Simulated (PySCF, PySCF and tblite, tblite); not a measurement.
# C₇H₅NO: a path driven as rotation about a bond, and NMR exchange

How fast is rotation about a bond in C₇H₅NO (`C#Cc1nocc1C=C`), and when do the exchanging lines merge?

Computed with tblite 0.8.0 (tight binding) and PySCF 2.14.0 (DFT, with response routines of our own); each step states its level. Atoms count from 0 throughout.

## 1. The molecule as given

14 atoms, charge 0, multiplicity 1; geometry from: force field or distance geometry start.

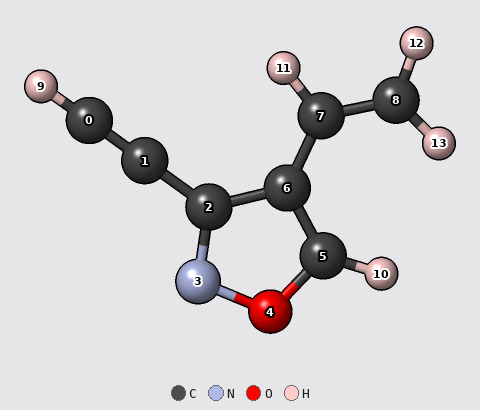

The starting geometry (carbon dark grey, nitrogen light blue, oxygen red, hydrogen pink), atoms numbered.

## 2. GFN2-xTB relaxation, start minimum

The job: settings as JSON, then the geometry in Å.

```
{"job": {"xc": "GFN2-xTB", "basis": "xTB", "kind": "relax"}, "charge": 0, "multiplicity": 1}
C      3.272700     0.211000     0.556400
C      2.132200     0.582200     0.347600
C      0.808800     1.006100     0.123400
N      0.562700     2.331000     0.049900
O     -0.800000     2.433700    -0.170600
C     -1.351900     1.194400    -0.255300
C     -0.372500     0.246600    -0.073600
C     -0.518900    -1.169000    -0.069200
C     -1.663100    -1.851600    -0.258500
H      4.262900    -0.097700     0.739400
H     -2.413600     1.170900    -0.437300
H      0.372600    -1.766500     0.092900
H     -1.676800    -2.933100    -0.233000
H     -2.615900    -1.358500    -0.434100
```

Launch:

```console
OMP_NUM_THREADS=1 python ens_run.py task.json out
```

The driver reads the study from task.json and runs its stages one after another.

What it wrote:

```text
step      E/eV     max force
  0    -663.20463    2.276
  1    -663.24975    4.379
  2    -663.28738    2.500
  3    -663.32964    0.678
  4    -663.33787    0.280
  5    -663.34006    0.170
  6    -663.34278    0.166
  7    -663.34482    0.104
  8    -663.34563    0.105
  9    -663.34658    0.078
 10    -663.34726    0.088
 11    -663.34798    0.081
 12    -663.34869    0.074
 13    -663.34931    0.058
 14    -663.34970    0.057
 15    -663.34997    0.051
 16    -663.35028    0.061
 17    -663.35072    0.078
 18    -663.35120    0.074
 19    -663.35165    0.060
 20    -663.35211    0.068
 21    -663.35278    0.084
 22    -663.35374    0.104
 23    -663.35484    0.115
 24    -663.35579    0.085
 25    -663.35641    0.068
 26    -663.35677    0.059
 27    -663.35701    0.045
 28    -663.35718    0.031
 29    -663.35734    0.044
 30    -663.35750    0.048
 31    -663.35762    0.037
 32    -663.35770    0.021
 33    -663.35777    0.026
 34    -663.35788    0.036
 35    -663.35803    0.051
 36    -663.35820    0.050
 37    -663.35835    0.034
 38    -663.35845    0.031
 39    -663.35852    0.024
 40    -663.35855    0.013
 41    -663.35857    0.011
 42    -663.35858    0.008
 43    -663.35859    0.009
 44    -663.35860    0.006
 45    -663.35860    0.004
 46    -663.35860    0.003
```

Relaxing gained 0.154 eV and moved the atoms by 0.10 Å on average (rms).

## 3. Relaxed scan, rotation

The job: settings as JSON, then the geometry in Å.

```
{"job": {"xc": "GFN2-xTB", "basis": "xTB", "coordinate": [["t", [5, 6, 7, 8], 0.25], ["t", [5, 6, 7, 11], 0.25], ["t", [2, 6, 7, 8], 0.25], ["t", [2, 6, 7, 11], 0.25]], "kind": "drive"}, "charge": 0, "multiplicity": 1}
C      3.170660     0.108758     0.541965
C      2.087067     0.586773     0.347175
C      0.788304     1.074546     0.115468
N      0.504738     2.352531     0.045882
O     -0.820365     2.457670    -0.183921
C     -1.359362     1.237972    -0.256983
C     -0.394554     0.281214    -0.075057
C     -0.469768    -1.161426    -0.062752
C     -1.583428    -1.860227    -0.242520
H      4.129150    -0.281324     0.713592
H     -2.414022     1.183861    -0.437493
H      0.475368    -1.659586     0.110198
H     -1.580401    -2.935871    -0.221194
H     -2.534065    -1.385365    -0.416526
```

What it wrote:

```text
point  coordinate     E/eV
  0     14.900     -663.34997
  1     29.800     -663.32513
  2     44.700     -663.28464
  3     59.700     -663.23778
  4     74.800     -663.19993
  5     90.000     -663.18533
  6    105.300     -663.19860
  7    120.500     -663.23664
  8    135.500     -663.28520
  9    150.400     -663.32594
 10    165.200     -663.35026
 11    180.100     -663.35805
```

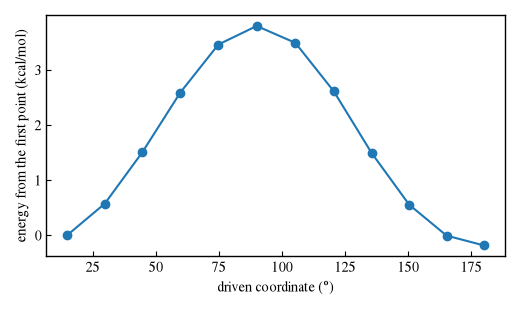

Energy along the scan.

## 4. Nudged elastic band, leg 1

The job, as its differences from that of step 3:

```diff
@@ -1,2 +1,2 @@
-{"job": {"xc": "GFN2-xTB", "basis": "xTB", "coordinate": [["t", [5, 6, 7, 8], 0.25], ["t", [5, 6, 7, 11], 0.25], ["t", [2, 6, 7, 8], 0.25], ["t", [2, 6, 7, 11], 0.25]], "kind": "drive"}, "charge": 0, "multiplicity": 1}
+{"job": {"xc": "GFN2-xTB", "basis": "xTB", "kind": "neb"}, "charge": 0, "multiplicity": 1}
 C      3.170660     0.108758     0.541965
```

What it wrote:

```text
image   E - E0 / eV
  0       0.0000
  1       0.0386
  2       0.1293
  3       0.1733
  4       0.1181
  5       0.0278
  6       0.0004
```

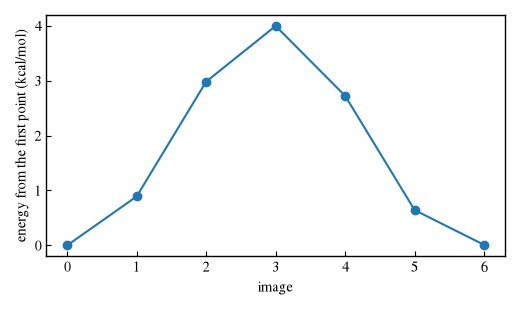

Energy along the band.

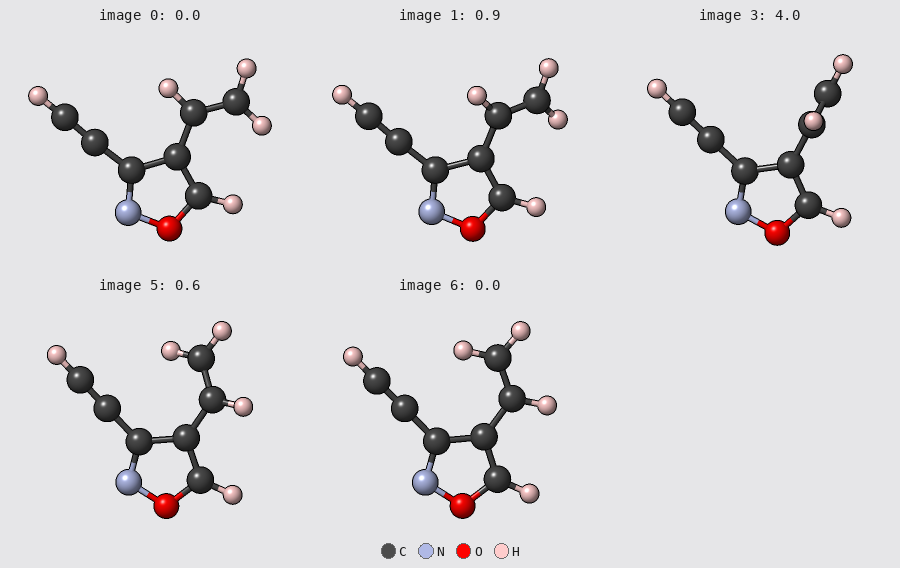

Images along the band, with energies in kcal/mol.

## 5. Saddle search, leg 1

The job: settings as JSON, then the geometry in Å.

```
{"job": {"xc": "GFN2-xTB", "basis": "xTB", "kind": "saddle"}, "charge": 0, "multiplicity": 1}
C      3.029463    -0.103309     0.079130
C      1.955385     0.430815     0.048991
C      0.681771     1.029371     0.027892
N      0.508248     2.314248    -0.170266
O     -0.814973     2.555856    -0.127891
C     -1.466667     1.409371     0.102903
C     -0.582833     0.376908     0.214761
C     -0.833130    -1.044735     0.456510
C     -0.971725    -1.923914    -0.519095
H      3.976927    -0.552991     0.102077
H     -2.535491     1.452698     0.166706
H     -0.883601    -1.347279     1.495499
H     -1.147707    -2.967157    -0.323029
H     -0.915667    -1.629881    -1.554188
```

What it wrote:

```text
step      E/eV     max force
  0    -663.18534   0.0217
  1    -663.18657   0.0658
  2    -663.18644   0.0188
  3    -663.18660   0.0295
  4    -663.18660   0.0028
lowest wavenumbers (cm-1): -98.2 104.5 135.0 167.9 234.9 363.9
```

Point group C1; 1 imaginary mode, 98i cm⁻¹, carried by C8, H13, H11, C7. Steps downhill from it reached both ends.

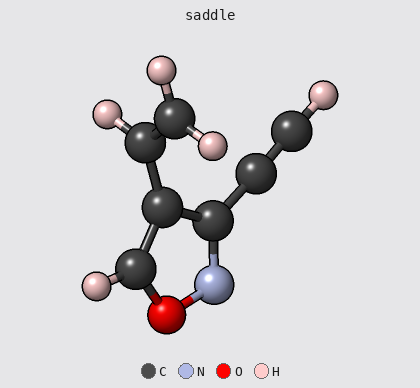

The saddle point.

## 6. Shieldings, start: PBE0/pcSseg-1

The job: settings as JSON, then the geometry in Å.

```
{"job": {"kind": "nmr", "xc": "PBE0", "basis": "pcSseg-1", "pop": false}, "charge": 0, "multiplicity": 1}
C      3.170660     0.108758     0.541965
C      2.087067     0.586773     0.347175
C      0.788304     1.074546     0.115468
N      0.504738     2.352531     0.045882
O     -0.820365     2.457670    -0.183921
C     -1.359362     1.237972    -0.256983
C     -0.394554     0.281214    -0.075057
C     -0.469768    -1.161426    -0.062752
C     -1.583428    -1.860227    -0.242520
H      4.129150    -0.281324     0.713592
H     -2.414022     1.183861    -0.437493
H      0.475368    -1.659586     0.110198
H     -1.580401    -2.935871    -0.221194
H     -2.534065    -1.385365    -0.416526
```

What it wrote:

```text
coarse grid: 12856 points
cycle   1  E = -398.9479442650  dE =  1.793e+00  |g| = 4.882e-01  |ddm| = 3.977e+00
cycle   2  E = -398.9368464735  dE =  1.110e-02  |g| = 5.361e-01  |ddm| = 9.836e-01
cycle   3  E = -398.9979740010  dE = -6.113e-02  |g| = 1.361e-01  |ddm| = 5.056e-01
cycle   4  E = -399.0011619694  dE = -3.188e-03  |g| = 7.057e-02  |ddm| = 1.492e-01
cycle   5  E = -399.0023042825  dE = -1.142e-03  |g| = 1.800e-02  |ddm| = 6.449e-02
cycle   6  E = -399.0023765495  dE = -7.227e-05  |g| = 4.944e-03  |ddm| = 1.865e-02
cycle   7  E = -399.0023818652  dE = -5.316e-06  |g| = 1.665e-03  |ddm| = 5.546e-03
final grid: 127520 points
cycle   8  E = -399.0659430269  dE = -2.350e-05  |g| = 1.182e-02  |ddm| = 6.875e-02
cycle   9  E = -399.0658862594  dE =  5.677e-05  |g| = 2.106e-02  |ddm| = 2.353e-02
cycle  10  E = -399.0659687409  dE = -8.248e-05  |g| = 2.515e-03  |ddm| = 1.658e-02
cycle  11  E = -399.0659701005  dE = -1.360e-06  |g| = 5.882e-04  |ddm| = 2.578e-03
cycle  12  E = -399.0659701709  dE = -7.044e-08  |g| = 2.332e-04  |ddm| = 6.848e-04
cycle  13  E = -399.0659701823  dE = -1.138e-08  |g| = 9.198e-05  |ddm| = 2.192e-04
cycle  14  E = -399.0659701844  dE = -2.048e-09  |g| = 2.225e-05  |ddm| = 9.038e-05
cycle  15  E = -399.0659701845  dE = -1.023e-10  |g| = 1.162e-05  |ddm| = 3.156e-05
converged SCF energy = -399.0659701845

GIAO shielding tensors (ppm)
atom      isotropic    diamagn.    paramagn.     s11        s22        s33       span
  0 C       89.574     259.567    -169.993     22.012     41.074    205.637    183.625
  1 C      110.684     245.139    -134.455     14.840     19.076    298.136    283.295
  2 C       36.903     249.296    -212.393    -62.644     53.922    119.430    182.074
  3 N     -171.217     318.832    -490.048   -444.370   -137.232     67.951    512.321
  4 O      -68.459     398.762    -467.221   -191.917   -178.796    165.336    357.253
  5 C       25.412     252.570    -227.157    -54.183     20.220    110.200    164.383
  6 C       55.765     258.709    -202.944     -7.702     38.397    136.599    144.301
  7 C       55.151     249.865    -194.713    -65.235     64.300    166.390    231.625
  8 C       64.062     254.630    -190.568    -49.922     76.067    166.040    215.961
  9 H       28.523      33.657      -5.134     24.309     25.072     36.188     11.879
 10 H       22.779      31.520      -8.741     20.584     21.939     25.815      5.231
 11 H       24.803      30.604      -5.801     21.745     22.930     29.733      7.988
 12 H       25.950      28.617      -2.667     23.331     24.730     29.789      6.457
 13 H       25.584      31.669      -6.085     23.152     23.723     29.878      6.727
```

Wall time 17 s (1 thread of Arm Neoverse V2, shared host); peak memory 0.81 GiB.

Key values: HOMO -7.13 eV, LUMO -1.33 eV; dipole 3.10 D.

## 7. Shieldings, saddle of leg 1: PBE0/pcSseg-1

The job: settings as JSON, then the geometry in Å.

```
{"job": {"kind": "nmr", "xc": "PBE0", "basis": "pcSseg-1", "pop": false}, "charge": 0, "multiplicity": 1}
C      3.002654    -0.128742     0.084513
C      1.946550     0.439997     0.054858
C      0.678233     1.048414     0.032061
N      0.498590     2.332706    -0.161117
O     -0.826634     2.565616    -0.121952
C     -1.472835     1.413296     0.097883
C     -0.582806     0.386551     0.209029
C     -0.809428    -1.038857     0.449863
C     -0.958240    -1.922651    -0.520058
H      3.937242    -0.604341     0.105895
H     -2.542372     1.450331     0.152163
H     -0.826856    -1.340692     1.489980
H     -1.110621    -2.968059    -0.315263
H     -0.933478    -1.633568    -1.557854
```

What it wrote:

```text
coarse grid: 12856 points
cycle   1  E = -398.9449234950  dE =  1.786e+00  |g| = 4.794e-01  |ddm| = 3.928e+00
cycle   2  E = -398.9408884170  dE =  4.035e-03  |g| = 5.063e-01  |ddm| = 9.582e-01
cycle   3  E = -398.9918807509  dE = -5.099e-02  |g| = 1.446e-01  |ddm| = 4.815e-01
cycle   4  E = -398.9952494568  dE = -3.369e-03  |g| = 6.923e-02  |ddm| = 1.491e-01
cycle   5  E = -398.9963401418  dE = -1.091e-03  |g| = 1.686e-02  |ddm| = 6.472e-02
cycle   6  E = -398.9963993011  dE = -5.916e-05  |g| = 5.569e-03  |ddm| = 1.698e-02
cycle   7  E = -398.9964053987  dE = -6.098e-06  |g| = 1.953e-03  |ddm| = 5.582e-03
final grid: 127520 points
cycle   8  E = -399.0606254941  dE = -1.938e-05  |g| = 1.280e-02  |ddm| = 6.553e-02
cycle   9  E = -399.0605566834  dE =  6.881e-05  |g| = 2.315e-02  |ddm| = 2.507e-02
cycle  10  E = -399.0606556487  dE = -9.897e-05  |g| = 2.180e-03  |ddm| = 1.706e-02
cycle  11  E = -399.0606566569  dE = -1.008e-06  |g| = 5.856e-04  |ddm| = 2.158e-03
cycle  12  E = -399.0606567284  dE = -7.152e-08  |g| = 2.356e-04  |ddm| = 6.810e-04
cycle  13  E = -399.0606567404  dE = -1.198e-08  |g| = 8.162e-05  |ddm| = 2.188e-04
cycle  14  E = -399.0606567419  dE = -1.508e-09  |g| = 2.360e-05  |ddm| = 7.717e-05
cycle  15  E = -399.0606567420  dE = -1.151e-10  |g| = 1.146e-05  |ddm| = 3.026e-05
converged SCF energy = -399.0606567420

GIAO shielding tensors (ppm)
atom      isotropic    diamagn.    paramagn.     s11        s22        s33       span
  0 C       90.473     260.220    -169.747     23.990     40.733    206.696    182.706
  1 C      110.015     245.307    -135.292     15.533     17.925    296.586    281.052
  2 C       36.013     249.920    -213.906    -64.209     52.731    119.517    183.726
  3 N     -169.495     320.399    -489.894   -444.783   -135.745     72.042    516.826
  4 O      -66.538     398.210    -464.748   -186.418   -173.126    159.931    346.349
  5 C       24.125     252.173    -228.047    -56.540     23.253    105.663    162.203
  6 C       54.233     257.388    -203.155    -13.712     43.380    133.030    146.742
  7 C       53.217     252.248    -199.031    -64.574     65.561    158.663    223.238
  8 C       52.997     253.606    -200.610    -63.578     59.312    163.256    226.834
  9 H       28.649      34.064      -5.415     24.383     25.150     36.415     12.032
 10 H       23.375      30.502      -7.127     21.737     22.690     25.696      3.959
 11 H       24.789      29.358      -4.569     23.402     24.785     26.179      2.776
 12 H       25.737      28.715      -2.978     22.489     25.719     29.002      6.513
 13 H       25.978      31.000      -5.022     21.463     25.931     30.541      9.077
```

Wall time 17 s (1 thread of Arm Neoverse V2, shared host); peak memory 0.76 GiB.

In short: HOMO -7.74 eV, LUMO -1.12 eV; dipole 3.35 D.

## 8. Shieldings, end: PBE0/pcSseg-1

The job: settings as JSON, then the geometry in Å.

```
{"job": {"kind": "nmr", "xc": "PBE0", "basis": "pcSseg-1", "pop": false}, "charge": 0, "multiplicity": 1}
C      2.843382    -0.226487    -0.498153
C      1.797788     0.323729    -0.285435
C      0.582678     0.988324    -0.033981
N      0.535933     2.295947     0.065444
O     -0.744208     2.642446     0.307610
C     -1.495448     1.540570     0.358406
C     -0.727173     0.424118     0.148881
C     -1.178418    -0.948380     0.128838
C     -0.403456    -2.005177    -0.078211
H      3.751043    -0.718351    -0.684601
H     -2.543213     1.666796     0.546577
H     -2.240448    -1.069707     0.301527
H     -0.808852    -3.002027    -0.079401
H      0.654099    -1.908346    -0.252379
```

What it wrote:

```text
coarse grid: 12856 points
cycle   1  E = -398.9464071494  dE =  1.797e+00  |g| = 4.954e-01  |ddm| = 3.986e+00
cycle   2  E = -398.9286974218  dE =  1.771e-02  |g| = 5.626e-01  |ddm| = 1.054e+00
cycle   3  E = -398.9981404561  dE = -6.944e-02  |g| = 1.337e-01  |ddm| = 5.871e-01
cycle   4  E = -399.0016932594  dE = -3.553e-03  |g| = 6.190e-02  |ddm| = 1.467e-01
cycle   5  E = -399.0025370269  dE = -8.438e-04  |g| = 2.120e-02  |ddm| = 5.641e-02
cycle   6  E = -399.0026338789  dE = -9.685e-05  |g| = 6.891e-03  |ddm| = 2.210e-02
cycle   7  E = -399.0026443290  dE = -1.045e-05  |g| = 2.283e-03  |ddm| = 7.650e-03
cycle   8  E = -399.0026455179  dE = -1.189e-06  |g| = 6.139e-04  |ddm| = 2.376e-03
final grid: 127520 points
cycle   9  E = -399.0663978893  dE = -2.589e-05  |g| = 1.134e-02  |ddm| = 6.864e-02
cycle  10  E = -399.0663478659  dE =  5.002e-05  |g| = 2.012e-02  |ddm| = 2.303e-02
cycle  11  E = -399.0664212194  dE = -7.335e-05  |g| = 2.410e-03  |ddm| = 1.564e-02
cycle  12  E = -399.0664224525  dE = -1.233e-06  |g| = 6.472e-04  |ddm| = 2.413e-03
cycle  13  E = -399.0664225439  dE = -9.149e-08  |g| = 2.170e-04  |ddm| = 6.763e-04
cycle  14  E = -399.0664225538  dE = -9.828e-09  |g| = 8.601e-05  |ddm| = 1.984e-04
cycle  15  E = -399.0664225556  dE = -1.833e-09  |g| = 1.871e-05  |ddm| = 9.133e-05
cycle  16  E = -399.0664225557  dE = -7.424e-11  |g| = 1.018e-05  |ddm| = 2.909e-05
converged SCF energy = -399.0664225557

GIAO shielding tensors (ppm)
atom      isotropic    diamagn.    paramagn.     s11        s22        s33       span
  0 C       88.523     259.245    -170.722     24.163     41.335    200.072    175.908
  1 C      107.945     246.508    -138.564     13.085     14.784    295.965    282.879
  2 C       39.443     247.020    -207.577    -62.443     53.931    126.841    189.283
  3 N     -176.373     319.635    -496.008   -450.173   -140.955     62.008    512.180
  4 O      -65.695     397.723    -463.418   -187.266   -176.589    166.771    354.036
  5 C       22.975     252.408    -229.433    -54.967     22.082    101.809    156.776
  6 C       57.738     257.749    -200.011     -8.009     37.787    143.437    151.446
  7 C       57.042     251.976    -194.934    -59.357     66.326    164.156    223.513
  8 C       62.373     256.138    -193.766    -49.672     64.021    172.769    222.440
  9 H       28.401      33.457      -5.056     24.312     25.089     35.802     11.490
 10 H       23.252      30.611      -7.359     21.542     22.580     25.633      4.091
 11 H       24.875      29.987      -5.111     21.763     24.839     28.025      6.262
 12 H       25.990      28.499      -2.509     24.089     24.995     28.885      4.796
 13 H       24.451      31.959      -7.508     20.672     24.488     28.192      7.520
```

It took 17 s on 1 thread of Arm Neoverse V2, shared host; peak memory 0.89 GiB.

This run: HOMO -7.13 eV, LUMO -1.21 eV; dipole 2.99 D.

## 9. Barriers, rates and exchange

The job: settings as JSON, then the geometry in Å.

```
{"job": {"smiles": "C#Cc1nocc1C=C", "charge": 0, "mult": 1, "motion": "rotation", "what": "aryl carbonyl or vinyl", "atoms": [6, 7], "drives": [{"terms": [["t", [5, 6, 7, 8], 0.25], ["t", [5, 6, 7, 11], 0.25], ["t", [2, 6, 7, 8], 0.25], ["t", [2, 6, 7, 11], 0.25]], "by": 180, "n": 12}], "study": "path", "level": {"kind": "nmr", "xc": "PBE0", "basis": "pcSseg-1"}, "fields": [80, 500, 600], "first": 0, "seed": 189, "kind": "path"}, "charge": 0, "multiplicity": 1}
C      3.170660     0.108758     0.541965
C      2.087067     0.586773     0.347175
C      0.788304     1.074546     0.115468
N      0.504738     2.352531     0.045882
O     -0.820365     2.457670    -0.183921
C     -1.359362     1.237972    -0.256983
C     -0.394554     0.281214    -0.075057
C     -0.469768    -1.161426    -0.062752
C     -1.583428    -1.860227    -0.242520
H      4.129150    -0.281324     0.713592
H     -2.414022     1.183861    -0.437493
H      0.475368    -1.659586     0.110198
H     -1.580401    -2.935871    -0.221194
H     -2.534065    -1.385365    -0.416526
```

What it wrote:

```text
stationary points (kcal/mol above the start)
  n  kind          group   xTB      DFT    lowest mode
  0  minimum      Cs       0.00     0.00      74.1
  1  saddle       C1       3.97     3.33     -98.2
  2  minimum      Cs       0.01    -0.50      62.6

GFN2-xTB energies: T/K, barrier G, reaction G (kcal/mol), k forward, k back (1/s)
 150.00     3.87     0.12   1.43e+07   2.12e+07
 200.00     3.95     0.14      4e+08   5.67e+08
 250.00     4.05     0.16   3.01e+09   4.16e+09
 298.15     4.15     0.18   1.12e+10   1.52e+10
 350.00     4.27     0.20   3.13e+10   4.17e+10
 400.00     4.40     0.22   6.58e+10   8.65e+10
 500.00     4.67     0.25   1.89e+11   2.43e+11

PBE0/pcSseg-1 + D3(BJ) energies: T/K, barrier G, reaction G (kcal/mol), k forward, k back (1/s)
 150.00     3.23    -0.40   1.23e+08   3.25e+07
 200.00     3.31    -0.37      2e+09   7.82e+08
 250.00     3.41    -0.35   1.09e+10   5.38e+09
 298.15     3.51    -0.33   3.31e+10   1.89e+10
 350.00     3.63    -0.31   7.85e+10   5.01e+10
 400.00     3.76    -0.29   1.47e+11   1.02e+11
 500.00     4.04    -0.26   3.59e+11   2.76e+11
```

Barriers by level (kcal/mol; entropies in cal/(mol K)). Zero-point and thermal terms come from xTB in every row. ΔG‡ leaves symmetry out; the rate counts equivalent paths (a factor of 2); effective ΔG‡, where given, is the barrier that would give that rate by Eyring's equation alone:

```csv
level,ΔE‡,with zero-point,ΔH‡,ΔS‡,ΔG‡ (298 K),ΔE of reaction,k at 298 K (1/s),effective ΔG‡
GFN2-xTB,3.97,3.72,3.29,-2.9,4.15,0.01,1.1e+10,3.74
PBE0/pcSseg-1 + D3(BJ),3.33,3.08,2.65,-2.9,3.51,-0.50,3.3e+10,3.10
```

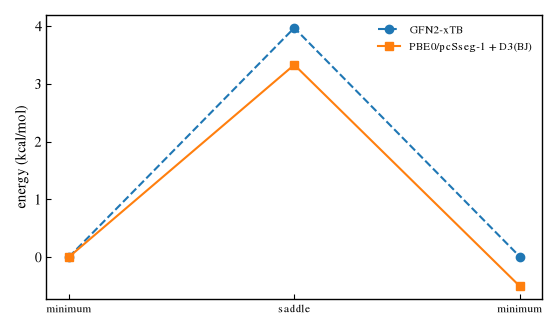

The xTB stationary points, at both levels.

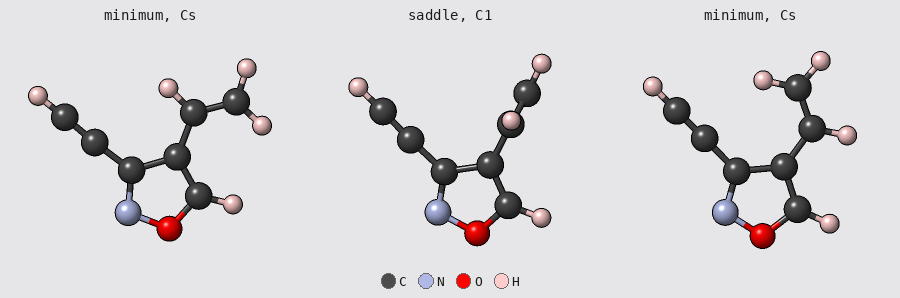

The stationary points in order.

Sites that the driver pairs across this motion, and where their lines would merge (no couplings; faster rotations or exchange between molecules can average them sooner):

```csv
nucleus,sites: shielding (ppm),proton frequency (MHz),spread (Hz),coalescence (K),lines at 298 K
¹H,H13: 25.58; H13 (end): 24.45,600,680,not given,–
¹³C,C1: 110.7; C1 (end): 107.9,600,413,not given,–
¹³C,C2: 36.9; C2 (end): 39.4,600,383,not given,–
¹³C,C5: 25.4; C5 (end): 23.0,600,368,not given,–
¹⁵N,N3: -171.2; N3 (end): -176.4,600,314,not given,–
¹³C,C6: 55.8; C6 (end): 57.7,600,298,not given,–
¹³C,C7: 55.2; C7 (end): 57.0,600,285,not given,–
¹H,H10: 22.78; H10 (end): 23.25,600,284,not given,–
```

A dash: the driver gave no coalescence for this row (it judged the minor form too scarce).

Rows that set an atom against itself at the end compare its shielding in the two forms.

[end of part 1 of 2]
